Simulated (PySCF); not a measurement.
Consider C₆H₁₂N₂Si.

Input file:

```
{"job": {"kind": "nmr", "xc": "PBE0", "basis": "pcSseg-1"}, "charge": 0, "multiplicity": 1}
C     -3.079994    -0.592385     0.515776
C     -1.829117    -0.978675     0.281697
N     -0.863042    -0.277446    -0.401243
C     -1.145164     1.082477    -0.794713
C      0.522488    -0.627787    -0.229405
C      1.314418    -0.346679    -1.489052
N      2.470019     0.146186    -1.442392
Si     2.966496     0.495569     0.201364
C      1.252182     0.076722     0.935289
H     -3.766752    -1.255871     1.007554
H     -3.466665     0.366632     0.225290
H     -1.499429    -1.958364     0.604151
H     -1.987228     1.090569    -1.489063
H     -1.400436     1.719067     0.061233
H     -0.272994     1.497618    -1.296827
H      0.573715    -1.715661    -0.085562
H      0.861918    -0.603505    -2.442570
H      3.345383     1.899557     0.295059
H      4.014868    -0.431158     0.612282
H      0.709295     0.982597     1.202231
H      1.271120    -0.552521     1.821715
```

Command:

```sh
OMP_NUM_THREADS=1 python probes_run.py task.json out
```

Geometry: GFN2-xTB.

All numbers below come from PBE0/pcSseg-1, SCF density, gas phase, non-relativistic (PySCF 2.14.0).

What will maps of the electron density and electron localisation function show?

Answer. C–C (1.33 Å): ρ is about 2.3 e/Å³ halfway; the ELF peaks at about 0.95 between the atoms (a multiple bond).
C–H (1.07 Å): ρ at the midpoint is about 2 e/Å³; the ELF climbs to about 1 towards the hydrogen, as it does in any bond to H: an ordinary covalent bond to hydrogen.
C–N (1.38 Å): the density is about 2.2 e/Å³ at the midpoint; the ELF peaks at about 0.90 between the atoms: a covalent bond.

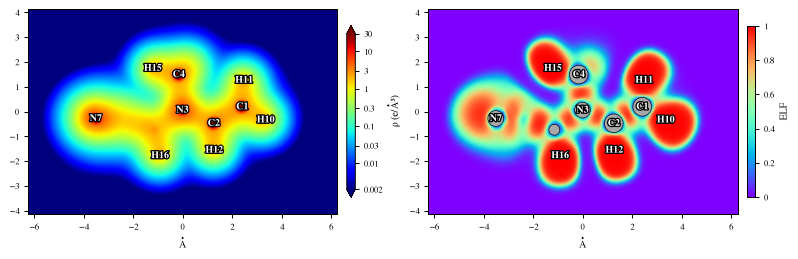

Computed electron density and electron localisation function on the plane of atoms H10, C1 and H11, in this order. Grey discs cover the atomic cores in the ELF map. 

Cost: the PBE0/pcSseg-1 NMR shielding run behind this (21 atoms in its input) needed 61 s on one thread of Arm Neoverse V1, with a peak memory of 1 GiB. The host was shared with other jobs, which can slow a run.
